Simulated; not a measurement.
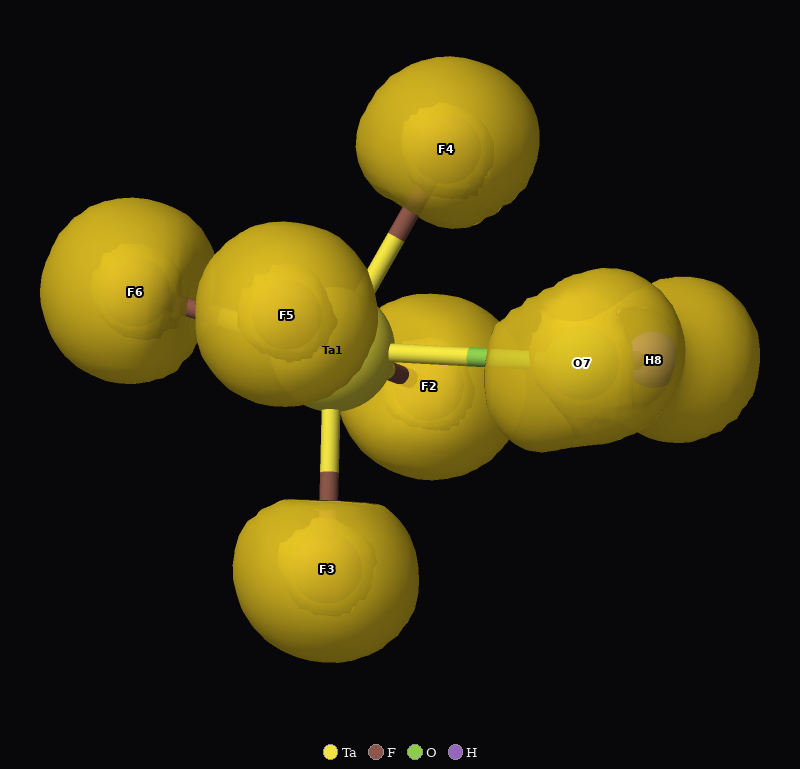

The picture shows: F$_{5}$HOTa (doublet). Isosurface of the electron localisation function at 0.75 (yellow), seen from one side. Core shells and regions of very low density are left out.

Core potentials replace the inner electrons of Ta.

Method: UKS PBE/def2-SVP.

Input file:

```
crystal:
  periodic: [false, false, false]
  atoms:
    - { symbol: Ta, position_ang: [-0.532463, 0.021771, -0.004326] }
    - { symbol: F, position_ang: [2.594777, -0.076213, -0.023035] }
    - { symbol: F, position_ang: [0.094998, 0.016989, 1.774489] }
    - { symbol: F, position_ang: [0.067482, 0.027589, -1.790219] }
    - { symbol: F, position_ang: [-1.202927, 1.781171, 0.007595] }
    - { symbol: F, position_ang: [-1.130694, -1.764002, -0.000638] }
    - { symbol: O, position_ang: [3.944267, -0.00723, -0.003611] }
    - { symbol: H, position_ang: [4.171659, -0.915275, 0.302245] }
magnetization:
  spin_polarized: true
  initial_magnetization: 1
basis:
  gaussian: { orbitals: def2-SVP }
hamiltonian:
  xc: pbe
relax:
  f_tol: 0.03
  max_steps: 50
output:
  orbitals: {}
```

Launched as:

```sh
dft run input.yaml --threads 4 --pin off --max-ram 5120MiB --backend cpu --events-out ev --progress --plain --runs-dir out
```

The fields are those of the run's last geometry, not of the input's.

Q: Describe the localisation domains.

A: The surface consists of five regions wrapped around F (the valence shell of each) and one joined region spread over several atoms (H, O), in which their bonds and any lone pairs are merged.

Values along some short contacts:
Ta–F (1.87 Å): the ELF peaks at about 0.85 in the valence shell of F, 0.5 Å from its nucleus, and drops to about 0.25 between the two atoms. Ta–O (2.22 Å): the ELF peaks at about 0.90 in the valence shell of O, 0.6 Å from its nucleus, and drops to about 0.15 between the two atoms.

Timing: the PBE/def2-SVP relaxation behind this (8 atoms in its input) took 68 s (wall time) on 4 threads of Intel Xeon 6975P-C (Granite Rapids), with a peak memory of 0.32 GiB. The host was shared with other jobs. The program was a development build.
